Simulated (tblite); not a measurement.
**Geometry relaxation, with input and output: Si$_{4}$N$_{3}$H$_{11}$**

System: Si$_{4}$N$_{3}$H$_{11}$.
Method: GFN2-xTB geometry optimisation, gas phase (tblite 0.8.0).

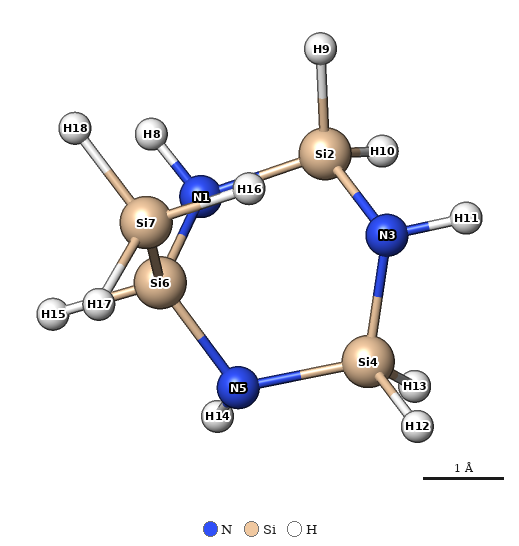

Fig. 1: The structure as given in the input (ball-and-stick view, seen at a tilt; atoms are numbered from 1 in the order of the input). Bond lengths as drawn: H–N 1.01 to 1.02 Å, H–Si 1.46 to 1.49 Å, N–Si 1.66 to 1.71 Å and Si–Si 2.34 Å.

## Input file
```
{"job": {"kind": "relax", "xc": "GFN2-xTB", "basis": "xTB"}, "charge": 0, "multiplicity": 1}
N      0.986772    -1.312674    -0.082838
Si    -0.368396    -1.557721     0.882002
N     -1.476114    -0.342529     0.597603
Si    -1.698714    -0.039518    -1.015729
N     -0.225873     0.344122    -1.720485
Si     1.089839     0.286544    -0.675154
Si     1.361795     2.038891     0.846739
H      1.818459    -1.542330     0.439460
H      0.044534    -1.489161     2.284335
H     -0.976146    -2.871656     0.563264
H     -2.368180    -0.577605     1.042388
H     -2.591077     1.118730    -1.157755
H     -2.277814    -1.237652    -1.689485
H     -0.031608    -0.312668    -2.478490
H      2.291549     0.275028    -1.534989
H      0.215879     2.174134     1.774009
H      1.581907     3.320782     0.142303
H      2.571843     1.757856     1.678215
```

The first line tells a small driver script what to run in tblite; the rest is the geometry in Å.

Run on 1 CPU thread, shared host.

Command:
```bash
OMP_NUM_THREADS=1 python <driver script> task.json out
```

## The program's output
```
step      E/eV     max force
  0    -582.18278    3.647
  1    -582.54848    1.426
  2    -582.63035    0.565
  3    -582.69061    0.698
  4    -582.77073    0.731
  5    -582.82166    0.609
  6    -582.87504    0.470
  7    -582.91709    0.496
  8    -582.95264    0.407
  9    -582.98040    0.387
 10    -583.00168    0.363
 11    -583.02714    0.407
 12    -583.05896    0.488
 13    -583.07988    0.324
 14    -583.08979    0.295
 15    -583.09692    0.310
 16    -583.10470    0.230
 17    -583.11304    0.179
 18    -583.11742    0.129
 19    -583.12108    0.140
 20    -583.12384    0.152
 21    -583.12691    0.144
 22    -583.13107    0.161
 23    -583.13592    0.169
 24    -583.14024    0.154
 25    -583.14306    0.122
 26    -583.14551    0.133
 27    -583.14874    0.168
 28    -583.15261    0.146
 29    -583.15620    0.129
 30    -583.15887    0.155
 31    -583.16105    0.116
 32    -583.16373    0.159
 33    -583.16682    0.172
 34    -583.16984    0.139
 35    -583.17229    0.143
 36    -583.17390    0.122
 37    -583.17625    0.125
 38    -583.17809    0.091
 39    -583.17942    0.078
 40    -583.18026    0.067
 41    -583.18105    0.059
 42    -583.18188    0.060
 43    -583.18268    0.054
 44    -583.18341    0.062
 45    -583.18387    0.149
 46    -583.18453    0.061
 47    -583.18495    0.043
 48    -583.18541    0.035
 49    -583.18564    0.039
 50    -583.18601    0.048
 51    -583.18634    0.045
 52    -583.18672    0.046
 53    -583.18709    0.059
 54    -583.18753    0.063
 55    -583.18796    0.041
 56    -583.18834    0.036
 57    -583.18860    0.064
 58    -583.18881    0.036
 59    -583.18910    0.055
 60    -583.18972    0.059
 61    -583.19012    0.043
 62    -583.19042    0.036
 63    -583.19056    0.042
 64    -583.19071    0.045
 65    -583.19094    0.037
 66    -583.19128    0.041
 67    -583.19162    0.041
 68    -583.19185    0.034
 69    -583.19198    0.032
 70    -583.19209    0.035
 71    -583.19226    0.034
 72    -583.19254    0.045
 73    -583.19303    0.068
 74    -583.19365    0.063
 75    -583.19413    0.041
 76    -583.19438    0.032
 77    -583.19453    0.032
 78    -583.19474    0.036
 79    -583.19512    0.042
 80    -583.19565    0.048
 81    -583.19609    0.035
 82    -583.19632    0.030
 83    -583.19645    0.035
 84    -583.19658    0.025
 85    -583.19676    0.028
 86    -583.19695    0.035
 87    -583.19708    0.047
 88    -583.19718    0.043
 89    -583.19725    0.027
 90    -583.19732    0.019
 91    -583.19739    0.018
 92    -583.19745    0.022
 93    -583.19751    0.028
 94    -583.19759    0.025
 95    -583.19767    0.024
 96    -583.19774    0.027
 97    -583.19781    0.025
 98    -583.19788    0.023
 99    -583.19797    0.019
100    -583.19803    0.026
101    -583.19808    0.014
102    -583.19811    0.016
103    -583.19814    0.016
104    -583.19820    0.019
105    -583.19826    0.017
106    -583.19831    0.017
107    -583.19835    0.018
108    -583.19838    0.013
109    -583.19841    0.014
110    -583.19844    0.014
111    -583.19847    0.012
112    -583.19849    0.012
113    -583.19851    0.009
114    -583.19853    0.009
115    -583.19854    0.006
```

## Trajectory as extended XYZ (Å, eV, eV/Å), 6 of the 30 frames kept, from step=0 to step=115
```
18
Properties=species:S:1:pos:R:3:forces:R:3 step=0 energy=-582.18278
N     0.9868   -1.3127   -0.0828    1.4910  -0.4240   0.2160
Si   -0.3684   -1.5577    0.8820    0.1210  -2.5490   1.7550
N    -1.4761   -0.3425    0.5976   -1.8740   0.4930   2.3750
Si   -1.6987   -0.0395   -1.0157   -2.5950   0.3170  -2.5420
N    -0.2259    0.3441   -1.7205    0.2000  -0.0980  -2.0970
Si    1.0898    0.2865   -0.6752    2.2640   1.6790   0.5850
Si    1.3618    2.0389    0.8467   -0.2070  -0.4000  -0.1660
H     1.8185   -1.5423    0.4395    0.1160  -0.3580  -0.2480
H     0.0445   -1.4892    2.2843   -0.1410   0.0490   0.1800
H    -0.9761   -2.8717    0.5633    0.2290   0.0590  -0.0090
H    -2.3682   -0.5776    1.0424    0.5260   0.4810   0.0000
H    -2.5911    1.1187   -1.1578    0.0640  -0.0290   0.1160
H    -2.2778   -1.2377   -1.6895    0.0570   0.2560   0.0050
H    -0.0316   -0.3127   -2.4785   -0.1850   0.5750   0.0000
H     2.2915    0.2750   -1.5350   -0.0080  -0.1720  -0.1290
H     0.2159    2.1741    1.7740    0.2560   0.1100  -0.0840
H     1.5819    3.3208    0.1423   -0.0130  -0.1590   0.2180
H     2.5718    1.7579    1.6782   -0.3030   0.1680  -0.1740
18
Properties=species:S:1:pos:R:3:forces:R:3 step=24 energy=-583.14024
N     1.1029   -1.1741    0.2733    0.0880  -0.0150  -0.0450
Si   -0.3419   -1.6814    1.0591    0.0590  -0.0320  -0.0380
N    -1.5347   -0.5521    0.5252   -0.0600  -0.0350   0.0550
Si   -1.7916   -0.0433   -1.1062   -0.0490  -0.0030   0.0350
N    -0.2115    0.2744   -1.7185   -0.0070   0.0320  -0.0340
Si    1.2009    0.2621   -0.7064    0.1070  -0.0470  -0.0490
Si    1.3383    2.0288    0.7559   -0.0150  -0.0230  -0.0220
H     1.9144   -1.7624    0.3417   -0.0530  -0.0270   0.0480
H    -0.2761   -1.5387    2.5173    0.0130   0.0020   0.0240
H    -0.6104   -3.0677    0.6526   -0.0450  -0.0310   0.0230
H    -2.2923   -0.4035    1.1676   -0.0700  -0.0050  -0.0570
H    -2.5898    1.1907   -1.0281    0.0400  -0.0640  -0.0120
H    -2.4382   -1.0792   -1.9324    0.0350   0.0800   0.0250
H    -0.0700    0.1521   -2.7064   -0.0670   0.0630   0.0220
H     2.3113    0.0341   -1.6485    0.0330  -0.0160   0.0060
H     0.1911    2.1792    1.6515   -0.0700   0.0150   0.0580
H     1.5411    3.3530    0.1653    0.0010   0.1040  -0.1140
H     2.5051    1.8605    1.6323    0.0620   0.0020   0.0740
18
Properties=species:S:1:pos:R:3:forces:R:3 step=48 energy=-583.18541
N     1.0875   -1.2542    0.2548    0.0160   0.0110   0.0060
Si   -0.3486   -1.7305    1.0777   -0.0020  -0.0080  -0.0100
N    -1.5746   -0.6475    0.5226   -0.0080   0.0050   0.0010
Si   -1.7732   -0.0187   -1.0748   -0.0160  -0.0120  -0.0060
N    -0.1806    0.2969   -1.6482   -0.0030   0.0060  -0.0280
Si    1.2612    0.1996   -0.6830    0.0120   0.0080  -0.0070
Si    1.3628    2.0419    0.7026    0.0090  -0.0150  -0.0190
H     1.9015   -1.8223    0.4075   -0.0040  -0.0010   0.0020
H    -0.2380   -1.5344    2.5311   -0.0180   0.0120  -0.0070
H    -0.6269   -3.1372    0.7513    0.0010  -0.0070  -0.0040
H    -2.3929   -0.5992    1.1038   -0.0100  -0.0150  -0.0090
H    -2.5649    1.2146   -0.9396    0.0220  -0.0240   0.0100
H    -2.4139   -0.9664   -1.9995   -0.0170  -0.0030   0.0080
H    -0.0912    0.5300   -2.6214   -0.0030   0.0030   0.0300
H     2.3531   -0.0811   -1.6362   -0.0120   0.0160   0.0290
H     0.1711    2.2127    1.5440    0.0180   0.0160   0.0080
H     1.5123    3.3102   -0.0293    0.0050   0.0130  -0.0090
H     2.5041    2.0182    1.6322    0.0100  -0.0050   0.0060
18
Properties=species:S:1:pos:R:3:forces:R:3 step=68 energy=-583.19185
N     1.0774   -1.2378    0.2892   -0.0040   0.0070   0.0040
Si   -0.3633   -1.7519    1.0804    0.0110  -0.0090   0.0050
N    -1.6143   -0.7073    0.5072    0.0220  -0.0230  -0.0140
Si   -1.7865   -0.0393   -1.0761   -0.0010  -0.0120  -0.0110
N    -0.1860    0.2575   -1.6400    0.0040   0.0200   0.0120
Si    1.2502    0.2040   -0.6633    0.0090   0.0010   0.0050
Si    1.3988    2.0688    0.6864    0.0080  -0.0070  -0.0170
H     1.8890   -1.8140    0.4205    0.0040  -0.0040   0.0170
H    -0.2921   -1.5341    2.5336   -0.0030  -0.0110  -0.0020
H    -0.5844   -3.1711    0.7587   -0.0090   0.0210   0.0040
H    -2.4600   -0.7280    1.0494   -0.0110   0.0000   0.0040
H    -2.5485    1.2078   -0.9173   -0.0220   0.0070   0.0080
H    -2.4436   -0.9535   -2.0219   -0.0030  -0.0050  -0.0100
H    -0.1095    0.6452   -2.5631    0.0030   0.0000  -0.0180
H     2.3593   -0.0712   -1.5986   -0.0270  -0.0030   0.0010
H     0.2329    2.3045    1.5478    0.0110   0.0010   0.0030
H     1.5684    3.3107   -0.0858   -0.0010   0.0200  -0.0090
H     2.5609    2.0421    1.5885    0.0090  -0.0050   0.0180
18
Properties=species:S:1:pos:R:3:forces:R:3 step=92 energy=-583.19745
N     1.0525   -1.2046    0.3302   -0.0040   0.0010  -0.0030
Si   -0.3885   -1.7812    1.0760   -0.0100  -0.0080   0.0030
N    -1.6731   -0.7996    0.4702    0.0020  -0.0030  -0.0110
Si   -1.8226   -0.0649   -1.0851    0.0020   0.0020  -0.0050
N    -0.2207    0.3169   -1.5910    0.0040  -0.0080   0.0200
Si    1.2276    0.2277   -0.6363    0.0150   0.0050  -0.0020
Si    1.4891    2.1145    0.6684    0.0020  -0.0110  -0.0070
H     1.8864   -1.7255    0.5366    0.0030   0.0170   0.0020
H    -0.3659   -1.5737    2.5318    0.0020  -0.0020   0.0110
H    -0.5459   -3.2061    0.7444    0.0010   0.0000  -0.0050
H    -2.5389   -0.8918    0.9724    0.0000   0.0080   0.0030
H    -2.6371    1.1450   -0.8884    0.0050  -0.0090  -0.0100
H    -2.4208   -0.9550   -2.0931   -0.0020   0.0030   0.0100
H    -0.1359    0.7042   -2.5138   -0.0030   0.0130  -0.0080
H     2.3087   -0.0847   -1.5950   -0.0100   0.0050   0.0040
H     0.3689    2.4231    1.5666   -0.0020  -0.0020   0.0000
H     1.6878    3.3324   -0.1354   -0.0020  -0.0010  -0.0020
H     2.6769    2.0560    1.5370   -0.0010  -0.0080  -0.0030
18
Properties=species:S:1:pos:R:3:forces:R:3 step=115 energy=-583.19854
N     1.0444   -1.1940    0.3375    0.0050   0.0020   0.0030
Si   -0.3963   -1.7899    1.0702    0.0030   0.0000  -0.0010
N    -1.6828   -0.8109    0.4658   -0.0020   0.0020   0.0020
Si   -1.8305   -0.0794   -1.0905    0.0000   0.0000  -0.0040
N    -0.2301    0.3216   -1.5854    0.0020   0.0030  -0.0040
Si    1.2221    0.2313   -0.6383    0.0020   0.0050   0.0030
Si    1.5102    2.1167    0.6611   -0.0010   0.0010   0.0040
H     1.8912   -1.6650    0.6040   -0.0050  -0.0020  -0.0020
H    -0.3826   -1.5993    2.5285    0.0010  -0.0010   0.0060
H    -0.5406   -3.2119    0.7217   -0.0010  -0.0030  -0.0050
H    -2.5478   -0.8991    0.9698   -0.0040   0.0000   0.0040
H    -2.6577    1.1230   -0.9063   -0.0040   0.0010   0.0000
H    -2.4152   -0.9789   -2.0972   -0.0010  -0.0040  -0.0010
H    -0.1520    0.7482   -2.4918   -0.0010  -0.0010   0.0030
H     2.2947   -0.0882   -1.6036    0.0030  -0.0010   0.0000
H     0.4019    2.4376    1.5705    0.0010  -0.0040  -0.0040
H     1.7161    3.3344   -0.1407    0.0010  -0.0010  -0.0030
H     2.7037    2.0365    1.5199    0.0010   0.0010  -0.0010
```

## Summary

| quantity | value |
| --- | --- |
| outcome | converged |
| total energy | −583.1985 eV |
| wall time | 7.5 s |
| peak memory | 0.18 GiB |

Hardware: one thread of Intel Xeon Platinum 8375C. The machine was shared with other jobs.
